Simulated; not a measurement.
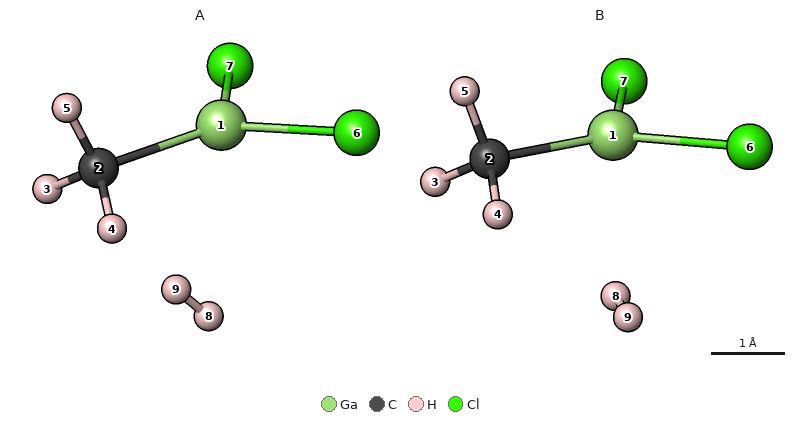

Two geometries of CH₅Cl₂Ga, drawn at one scale. One is the start of a relaxation, the other its converged end. A ball-and-stick model, seen at a tilt.

Level of theory: RKS r2SCAN/def2-SVP. Settings: no spin polarisation; force threshold 0.03 eV/Å; at most 50 steps.

Q: Which geometry has the lower energy?

A: Structure B is the relaxed one. The run was meant to prepare an end point of a later path (reaction) calculation, from a guessed geometry; whether the relaxed structure still is that end point isn't judged here. H9 moves most after the best rigid fit: 0.82 Å. Largest moves by element: H 0.82 Å, Cl 0.23 Å, C 0.21 Å, Ga 0.18 Å. Among the contacts that change: H8–H9 0.717 → 0.761 Å, Ga1–C2 1.966 → 1.940 Å. Over 17 accepted moves (21 points after the start) the energy falls by 16.7 kJ/mol. Largest force component: 1.4 eV/Å at the start, 0.0022 eV/Å at the end. The line search rejected the trial steps at points 3, 5, 13, 16 of the run, counted from 0. The forces were under the threshold at step 15 (counted from 0), but the run went on from there. The run took 50 s on 4 threads of Arm Neoverse V1, on a shared host, peak memory 0.19 GiB.

Limits of the set-up: the start holds two separate molecules, 2.3 Å apart at their closest, whose relative position is a soft coordinate and is computed without a dispersion correction.
